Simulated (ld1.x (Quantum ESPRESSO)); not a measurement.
# C: a PAW potential and its near relatives

Aim: generate and test one potential in full, then change a few of its settings and see what happens to hardness, ghosts and transferability.

Program: ld1.x (Quantum ESPRESSO) 7.5. Reference atom: PW91, scalar-relativistic, spherical and spin-unpolarised. All values are calculated.

## Step 1: The atom and the settings

The settings as typed:

- element: carbon (C, Z = 6)
- type: PAW
- frozen core: [He]
- valence charge: 4
- reference configuration: 2s2 2p2
- partial waves: 2s (bound): rcut 1.25, rcutus 1.35 bohr; 2s channel at 0.4 Ry: rcut 1.25, rcutus 1.35 bohr; 2p (bound): rcut 1.85, rcutus 2.45 bohr; 2p channel at 1.9 Ry: rcut 1.85, rcutus 2.45 bohr; 3d channel at 0.4 Ry: rcut 1.55, rcutus 2.15 bohr
- local potential: all-electron potential smoothed inside 1.15 bohr (lloc = -1)
- core correction: Bessel-smoothed model core inside 1.25 bohr
- augmentation charge: PSQ, inside the norm-conserving radii

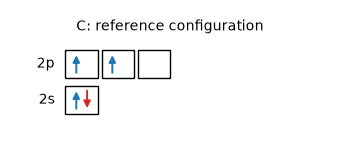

The outer shells as boxes. The arrows follow Hund's rule for the drawing; the calculation itself is spin-unpolarised.

The nodes and maxima of the atom's own shells, from an earlier all-electron run, set the scale for the radii.

All-electron outer shells of the reference configuration (PW91, scalar-relativistic, ld1.x):

```tsv
shell	level (eV)	outermost node (bohr)	outermost maximum (bohr)
1s	-273.70	–	0.17
2s	-13.80	0.38	1.22
2p	-5.34	–	1.20
```

## Step 2: The first potential

C.in reads:

```
 &input
   title='C', zed=6., rel=1, dft='PW91', iswitch=3,
   config='[He] 2s2 2p2 3d-2',
   nld=3, rlderiv=2.65, eminld=-3.0, emaxld=5.0, deld=0.02
 /
 &inputp
   pseudotype=3, lpaw=.true., tm=.true., lloc=-1, rcloc=1.15,
   nlcc=.true., new_core_ps=.true., rcore=1.25,
   which_augfun='PSQ', rmatch_augfun_nc=.true.,
   file_pseudopw='C.UPF', file_wfcaegen='ae.wfc', file_wfcncgen='nc.wfc', file_beta='beta', file_chi='chi', file_wfcusgen='us.wfc'
 /
5
2S  1  0   2.00   0.00  1.25  1.35  0.0
2S  1  0   0.00   0.40  1.25  1.35  0.0
2P  2  1   2.00   0.00  1.85  2.45  0.0
2P  2  1   0.00   1.90  1.85  2.45  0.0
3D  3  2  -2.00   0.40  1.55  2.15  0.0
 &test
   configts(1)='2s2 2p2'
 /
```

The run is started by

```sh
$ ld1.x < C.in > C.out
```

The output, C.out (without the banner and most projector matrices):

```text
     Program LD1 v.7.5

     !!!!!!!!!!!!!!!!!!! WARNING !!!!!!!!!!!!!!!!!!!!!!!
     Message from routine ld1_readin:
     US requires at least two energies per channel 3D
     !!!!!!!!!!!!!!!!!!!!!!!!!!!!!!!!!!!!!!!!!!!!!!!!!!!
     --------------------------- All-electron run ----------------------------

     C
     scalar relativistic calculation

     atomic number is  6.00
     dft =PW91   lsd =0 sic =0 latt =0  beta=0.20 tr2=1.0E-14
     Exchange-correlation= PW91
                           (   1   4   2   2   0   0   0)
     mesh =1073 r(mesh) = 100.30751 a.u. xmin = -7.00 dx = 0.01250
     1 Ry =  13.60569312 eV, c = 137.03599908

     n l     nl                  e(Ry)          e(Ha)          e(eV)
     1 0     1S 1( 2.00)       -20.1169       -10.0585      -273.7047
     2 0     2S 1( 2.00)        -1.0140        -0.5070       -13.7968
     2 1     2P 1( 2.00)        -0.3927        -0.1964        -5.3430

     final scf error:  6.3E-15 reached in  26 iterations

     Etot =     -75.594528 Ry,     -37.797264 Ha,   -1028.515945 eV

     Ekin =      75.386159 Ry,      37.693080 Ha,    1025.680951 eV
     Encl =    -176.173380 Ry,     -88.086690 Ha,   -2396.960946 eV
     Eh   =      35.418185 Ry,      17.709093 Ha,     481.888960 eV
     Exc  =     -10.225492 Ry,      -5.112746 Ha,    -139.124910 eV

     normalization and overlap integrals

     s(1S/1S) =  1.000000  <r> =   0.2706  <r2> =    0.0993  r(max) =   0.1730
     s(2S/2S) =  1.000000  <r> =   1.5703  <r2> =    2.9873  r(max) =   1.2162
     s(2P/2P) =  1.000000  <r> =   1.7991  <r2> =    4.2641  r(max) =   1.2011

     ------------------------ End of All-electron run ------------------------

     --------------------- Generating PAW atomic setup --------------------

      Generating local potential from pseudized AE potential:
      Matching radius rcloc =   1.1500

      Local pseudo, rcloc= 1.143 Estimated cut-off energy=    18.31 Ry

      Computing core charge for nlcc:

       r > 1.26 : true rho core
      Core charge pseudized with two Bessel functions
      Integrated core pseudo-charge :   0.04
      Wfc-us  2S rcutus= 1.361  Estimated cut-off energy=    24.60 Ry
      Wfc-us  2S rcutus= 1.361  Estimated cut-off energy=    27.94 Ry
      Wfc-us  2P rcutus= 2.480  Estimated cut-off energy=    12.97 Ry
      Wfc-us  2P rcutus= 2.480  Estimated cut-off energy=    11.64 Ry
      Wfc-us  3D rcutus= 2.135  Estimated cut-off energy=    22.68 Ry

     Required augmentation: PSQ   radius:    2.450000

     Q pseudized with Bessel functions
     Expected ecutrho=     234.3795 due to l1=  0   l2=  2

     Estimated PAW energy =  -17.831186 Ryd

     The PAW screened D coefficients
     1.32484     1.10604     0.00000     0.00000     0.00000
     1.10604     0.92631     0.00000     0.00000     0.00000
     0.00000     0.00000    -0.29664    -0.01696     0.00000
     0.00000     0.00000    -0.01696     0.31449     0.00000
     0.00000     0.00000     0.00000     0.00000    -0.00263

     The PAW descreened D coefficients (US)
     0.65994     0.52035     0.00000     0.00000     0.00000
     0.52035     0.41293     0.00000     0.00000     0.00000
     0.00000     0.00000     1.09450     1.17411     0.00000
     0.00000     0.00000     1.17411     1.19057     0.00000
     0.00000     0.00000     0.00000     0.00000    -0.00046

     ------------------- End of pseudopotential generation -------------------

     [... the all-electron block is printed once more ...]


     Computing logarithmic derivative in   2.65650
     Computing logarithmic derivative in   2.65650
     Computing the partial wave expansion
     R is outside the sphere for l=    0 j= 0.00
     R is outside the sphere for l=    0 j= 0.00
     R is outside the sphere for l=    1 j= 0.00
     R is outside the sphere for l=    1 j= 0.00
     R is outside the sphere for l=    2 j= 0.00

     ---------------------- Testing the pseudopotential ----------------------

     C
     scalar relativistic calculation

     atomic number is  6.00   valence charge is  4.00
     dft = SLA  PW   GGX  GGC   lsd =0 sic =0 latt =0  beta=0.20 tr2=1.0E-14
     mesh =1073 r(mesh) = 100.30751 xmin = -7.00 dx = 0.01250

     n l     nl             e AE (Ry)        e PS (Ry)    De AE-PS (Ry)
     1 0     2S   1( 2.00)       -1.01404       -1.01405        0.00001
     2 1     2P   1( 2.00)       -0.39271       -0.39271        0.00000

     eps = 8.8E-15  iter = 97

     Etot =     -75.594528 Ry,     -37.797264 Ha,   -1028.515945 eV
     Etotps =   -17.831198 Ry,      -8.915599 Ha,    -242.605808 eV

     Ekin =      11.528271 Ry,       5.764135 Ha,     156.850117 eV
     Encl =     -27.907321 Ry,     -13.953661 Ha,    -379.698452 eV
     Ehrt =       8.773344 Ry,       4.386672 Ha,     119.367423 eV
     Ecxc =     -10.225491 Ry,      -5.112746 Ha,    -139.124896 eV
     (Ecc =      -0.015793 Ry,      -0.007897 Ha,      -0.214881 eV)

     ---------------------- End of pseudopotential test ----------------------
```

It took 5.4 s on 1 thread, shared host. This counts the later configuration tests of the new file too.

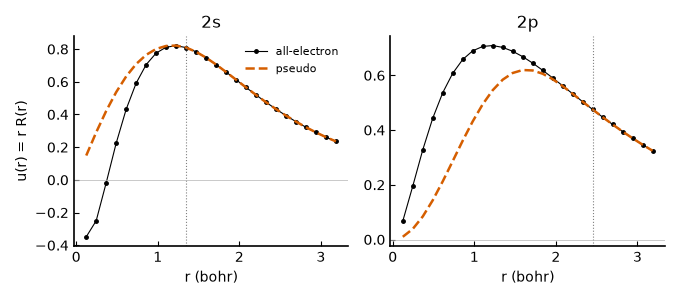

All-electron and pseudo partial waves (2s, 2p), with the matching radii dotted. The curves join 26 sampled radii.

## Step 3: Configuration tests

C.test.in reads:

```
 &input
   title='C', zed=6., rel=1, dft='PW91', iswitch=2,
   config='[He] 2s2 2p2 3d-2'
 /
 &test
   file_pseudo='C.UPF', nconf=8,
   configts(1)='2s2 2p2',
   configts(2)='2s2 2p1',
   configts(3)='2s2 2p0',
   configts(4)='2s1 2p0',
   configts(5)='2s2 2p1.5',
   configts(6)='2s1 2p3',
   configts(7)='2s1 2p2',
   configts(8)='2s2 2p2.3'
 /
```

The run is started by

```sh
$ ld1.x < C.test.in > C.test.out
```

C.test.out, the pseudopotential blocks, each with the warnings that came before it:

```text
     ---------------------- Testing the pseudopotential ----------------------

     C
     scalar relativistic calculation

     atomic number is  6.00   valence charge is  4.00
     dft =SLA  PW   GGX  GGC   lsd =0 sic =0 latt =0  beta=0.20 tr2=1.0E-14
     mesh =1073 r(mesh) = 100.30751 xmin = -7.00 dx = 0.01250

     n l     nl             e AE (Ry)        e PS (Ry)    De AE-PS (Ry)
     1 0     2S   1( 2.00)       -1.01404       -1.01405        0.00001
     2 1     2P   1( 2.00)       -0.39271       -0.39271        0.00000

     eps = 6.5E-15  iter =122

     Etot =     -75.594528 Ry,     -37.797264 Ha,   -1028.515945 eV
     Etotps =   -17.831198 Ry,      -8.915599 Ha,    -242.605808 eV

     Ekin =      11.528271 Ry,       5.764135 Ha,     156.850117 eV
     Encl =     -27.907321 Ry,     -13.953661 Ha,    -379.698452 eV
     Ehrt =       8.773344 Ry,       4.386672 Ha,     119.367423 eV
     Ecxc =     -10.225491 Ry,      -5.112746 Ha,    -139.124896 eV
     (Ecc =      -0.015793 Ry,      -0.007897 Ha,      -0.214881 eV)

     ---------------------- End of pseudopotential test ----------------------

     Warning: convergence not achieved
     ---------------------- Testing the pseudopotential ----------------------

     C
     scalar relativistic calculation

     atomic number is  6.00   valence charge is  4.00
     dft =SLA  PW   GGX  GGC   lsd =0 sic =0 latt =0  beta=0.20 tr2=1.0E-14
     mesh =1073 r(mesh) = 100.30751 xmin = -7.00 dx = 0.01250

     n l     nl             e AE (Ry)        e PS (Ry)    De AE-PS (Ry)
     1 0     2S   1( 2.00)       -1.89753       -1.89755        0.00002
     2 1     2P   1( 1.00)       -1.25531       -1.25537        0.00006

     eps = 9.9E-13  iter =201

     Etot =     -74.791316 Ry,     -37.395658 Ha,   -1017.587696 eV
     Etotps =   -17.028015 Ry,      -8.514008 Ha,    -231.677947 eV
     dEtot_ae =       0.803212 Ry
     dEtot_ps =       0.803183 Ry,   Delta E=       0.000029 Ry

     Ekin =      10.749922 Ry,       5.374961 Ha,     146.260143 eV
     Encl =     -23.743954 Ry,     -11.871977 Ha,    -323.052957 eV
     Ehrt =       5.548403 Ry,       2.774201 Ha,      75.489867 eV
     Ecxc =      -9.582386 Ry,      -4.791193 Ha,    -130.375000 eV
     (Ecc =      -0.015793 Ry,      -0.007897 Ha,      -0.214881 eV)

     ---------------------- End of pseudopotential test ----------------------

     Warning: convergence not achieved
     ---------------------- Testing the pseudopotential ----------------------

     C
     scalar relativistic calculation

     atomic number is  6.00   valence charge is  4.00
     dft =SLA  PW   GGX  GGC   lsd =0 sic =0 latt =0  beta=0.20 tr2=1.0E-14
     mesh =1073 r(mesh) = 100.30751 xmin = -7.00 dx = 0.01250

     n l     nl             e AE (Ry)        e PS (Ry)    De AE-PS (Ry)
     1 0     2S   1( 2.00)       -2.97247       -2.97291        0.00043
     2 1     2P   1( 0.00)       -2.34002       -2.33999       -0.00003

     eps = 4.3E-12  iter =201

     Etot =     -73.010266 Ry,     -36.505133 Ha,    -993.355276 eV
     Etotps =   -15.246732 Ry,      -7.623366 Ha,    -207.442363 eV
     dEtot_ae =       2.584262 Ry
     dEtot_ps =       2.584466 Ry,   Delta E=      -0.000204 Ry

     Ekin =       8.937163 Ry,       4.468581 Ha,     121.596291 eV
     Encl =     -18.067261 Ry,      -9.033630 Ha,    -245.817608 eV
     Ehrt =       2.659812 Ry,       1.329906 Ha,      36.188587 eV
     Ecxc =      -8.776446 Ry,      -4.388223 Ha,    -119.409634 eV
     (Ecc =      -0.015793 Ry,      -0.007897 Ha,      -0.214881 eV)

     ---------------------- End of pseudopotential test ----------------------

     Warning: convergence not achieved
     ---------------------- Testing the pseudopotential ----------------------

     C
     scalar relativistic calculation

     atomic number is  6.00   valence charge is  4.00
     dft =SLA  PW   GGX  GGC   lsd =0 sic =0 latt =0  beta=0.20 tr2=1.0E-14
     mesh =1073 r(mesh) = 100.30751 xmin = -7.00 dx = 0.01250

     n l     nl             e AE (Ry)        e PS (Ry)    De AE-PS (Ry)
     1 0     2S   1( 1.00)       -4.12796       -4.12971        0.00176
     2 1     2P   1( 0.00)       -3.53873       -3.53731       -0.00143

     eps = 1.1E-12  iter =201

     Etot =     -69.463438 Ry,     -34.731719 Ha,    -945.098217 eV
     Etotps =   -11.698847 Ry,      -5.849424 Ha,    -159.170926 eV
     dEtot_ae =       6.131090 Ry
     dEtot_ps =       6.132351 Ry,   Delta E=      -0.001261 Ry

     Ekin =       5.163642 Ry,       2.581821 Ha,      70.254929 eV
     Encl =      -9.725362 Ry,      -4.862681 Ha,    -132.320296 eV
     Ehrt =       0.704986 Ry,       0.352493 Ha,       9.591827 eV
     Ecxc =      -7.842113 Ry,      -3.921057 Ha,    -106.697387 eV
     (Ecc =      -0.015793 Ry,      -0.007897 Ha,      -0.214881 eV)

     ---------------------- End of pseudopotential test ----------------------

     ---------------------- Testing the pseudopotential ----------------------

     C
     scalar relativistic calculation

     atomic number is  6.00   valence charge is  4.00
     dft =SLA  PW   GGX  GGC   lsd =0 sic =0 latt =0  beta=0.20 tr2=1.0E-14
     mesh =1073 r(mesh) = 100.30751 xmin = -7.00 dx = 0.01250

     n l     nl             e AE (Ry)        e PS (Ry)    De AE-PS (Ry)
     1 0     2S   1( 2.00)       -1.42800       -1.42790       -0.00011
     2 1     2P   1( 1.50)       -0.79289       -0.79280       -0.00009

     eps = 9.7E-15  iter =102

     Etot =     -75.300935 Ry,     -37.650468 Ha,   -1024.521419 eV
     Etotps =   -17.537629 Ry,      -8.768814 Ha,    -238.611592 eV
     dEtot_ae =       0.293592 Ry
     dEtot_ps =       0.293569 Ry,   Delta E=       0.000023 Ry

     Ekin =      11.252774 Ry,       5.626387 Ha,     153.101787 eV
     Encl =     -26.022412 Ry,     -13.011206 Ha,    -354.052949 eV
     Ehrt =       7.161771 Ry,       3.580885 Ha,      97.440853 eV
     Ecxc =      -9.929761 Ry,      -4.964881 Ha,    -135.101283 eV
     (Ecc =      -0.015793 Ry,      -0.007897 Ha,      -0.214881 eV)

     ---------------------- End of pseudopotential test ----------------------

     ---------------------- Testing the pseudopotential ----------------------

     C
     scalar relativistic calculation

     atomic number is  6.00   valence charge is  4.00
     dft =SLA  PW   GGX  GGC   lsd =0 sic =0 latt =0  beta=0.20 tr2=1.0E-14
     mesh =1073 r(mesh) = 100.30751 xmin = -7.00 dx = 0.01250

     n l     nl             e AE (Ry)        e PS (Ry)    De AE-PS (Ry)
     1 0     2S   1( 1.00)       -1.04668       -1.04672        0.00004
     2 1     2P   1( 3.00)       -0.42370       -0.42365       -0.00005

     eps = 6.8E-15  iter = 15

     Etot =     -74.972309 Ry,     -37.486155 Ha,   -1020.050231 eV
     Etotps =   -17.208934 Ry,      -8.604467 Ha,    -234.139476 eV
     dEtot_ae =       0.622218 Ry
     dEtot_ps =       0.622264 Ry,   Delta E=      -0.000045 Ry

     Ekin =      10.825691 Ry,       5.412846 Ha,     147.291036 eV
     Encl =     -26.548692 Ry,     -13.274346 Ha,    -361.213357 eV
     Ehrt =       8.624152 Ry,       4.312076 Ha,     117.337564 eV
     Ecxc =     -10.110085 Ry,      -5.055043 Ha,    -137.554718 eV
     (Ecc =      -0.015793 Ry,      -0.007897 Ha,      -0.214881 eV)

     ---------------------- End of pseudopotential test ----------------------

     ---------------------- Testing the pseudopotential ----------------------

     C
     scalar relativistic calculation

     atomic number is  6.00   valence charge is  4.00
     dft =SLA  PW   GGX  GGC   lsd =0 sic =0 latt =0  beta=0.20 tr2=1.0E-14
     mesh =1073 r(mesh) = 100.30751 xmin = -7.00 dx = 0.01250

     n l     nl             e AE (Ry)        e PS (Ry)    De AE-PS (Ry)
     1 0     2S   1( 1.00)       -1.90424       -1.90438        0.00014
     2 1     2P   1( 2.00)       -1.26205       -1.26214        0.00009

     eps = 7.6E-15  iter = 16

     Etot =     -74.149104 Ry,     -37.074552 Ha,   -1008.849958 eV
     Etotps =   -16.385798 Ry,      -8.192899 Ha,    -222.940136 eV
     dEtot_ae =       1.445423 Ry
     dEtot_ps =       1.445400 Ry,   Delta E=       0.000023 Ry

     Ekin =      10.017054 Ry,       5.008527 Ha,     136.288960 eV
     Encl =     -22.423169 Ry,     -11.211585 Ha,    -305.082759 eV
     Ehrt =       5.509239 Ry,       2.754619 Ha,      74.957010 eV
     Ecxc =      -9.488921 Ry,      -4.744460 Ha,    -129.103347 eV
     (Ecc =      -0.015793 Ry,      -0.007897 Ha,      -0.214881 eV)

     ---------------------- End of pseudopotential test ----------------------

     ---------------------- Testing the pseudopotential ----------------------

     C
     scalar relativistic calculation

     atomic number is  6.00   valence charge is  4.00
     dft =SLA  PW   GGX  GGC   lsd =0 sic =0 latt =0  beta=0.20 tr2=1.0E-14
     mesh =1073 r(mesh) = 100.30751 xmin = -7.00 dx = 0.01250

     n l     nl             e AE (Ry)        e PS (Ry)    De AE-PS (Ry)
     1 0     2S   1( 2.00)       -0.79849       -0.79861        0.00012
     2 1     2P   1( 2.30)       -0.18773       -0.18784        0.00011

     eps = 1.0E-14  iter = 74

     Etot =     -75.680850 Ry,     -37.840425 Ha,   -1029.690421 eV
     Etotps =   -17.917539 Ry,      -8.958770 Ha,    -243.780542 eV
     dEtot_ae =      -0.086322 Ry
     dEtot_ps =      -0.086341 Ry,   Delta E=       0.000019 Ry

     Ekin =      11.600686 Ry,       5.800343 Ha,     157.835377 eV
     Encl =     -28.834205 Ry,     -14.417103 Ha,    -392.309351 eV
     Ehrt =       9.687584 Ry,       4.843792 Ha,     131.806291 eV
     Ecxc =     -10.371604 Ry,      -5.185802 Ha,    -141.112859 eV
     (Ecc =      -0.015793 Ry,      -0.007897 Ha,      -0.214881 eV)

     ---------------------- End of pseudopotential test ----------------------
```

Excitation and ionisation energies from 2s2 2p2, with the error of the potential. A star marks tests that logged a warning.

```csv
valence configuration,charge,ΔE all-electron (eV),error AE − PS (meV)
2s2 2p1 *,+1,10.928,+0.4
2s2 2p0 *,+2,35.161,-2.8
2s1 2p0 *,+3,83.418,-17
2s2 2p1.5,+0.5,3.995,+0.3
2s1 2p3,0,8.466,-0.6
2s1 2p2,+1,19.666,+0.3
2s2 2p2.3,-0.3,-1.174,+0.3
```

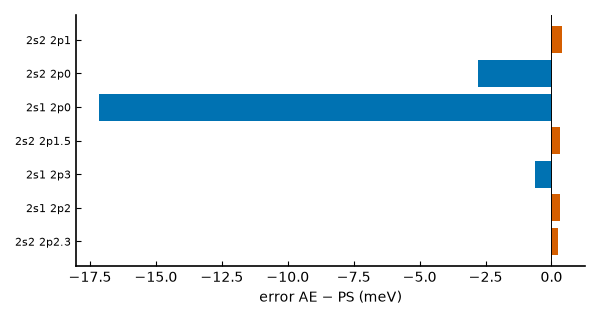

Error of the potential in each test configuration.

## Step 4: Logarithmic derivatives

Taken from the files of the generation run. The phase is arctan(r·u′/u) with u = r·R, unwrapped, with energies in Ry. A pole is an energy at which the radial function vanishes at the test radius. The pseudo phase is shifted by a multiple of π to meet the all-electron one at the reference energy. Levels narrower than the energy grid can be missing from the poles. Left out: d, where the overlap operator is not positive , so their phases aren't trusted. The last column is the largest difference on the grid between −1 and +1 Ry.

```tsv
channel	radius (bohr)	reference (Ry)	poles AE	poles PS	window around the reference with phases within 0.05 rad (Ry)	largest difference near zero (rad)
s	2.66	-1.01	-0.70, 4.60	-0.70, 4.59	the whole range	0.000
p	2.66	-0.39	-0.02, 4.42	-0.02, 4.19	the whole range	0.003
```

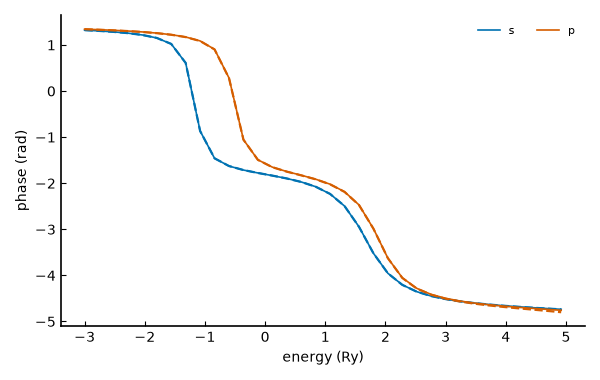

All-electron (solid) and pseudo (dashed) phases against energy.

## Step 5: Plane-wave convergence, by spherical Bessel functions

This step uses the generator's waves and projectors in a separate script. Basis: spherical Bessel functions vanishing at 20 bohr, q² up to the cutoff; potential fixed at the reference.

No cutoffs are read. The overlap operator is not positive in d (lowest eigenvalue -2.212), so the test is not defined there. The ghost test is not conclusive.

[end of part 1 of 2]
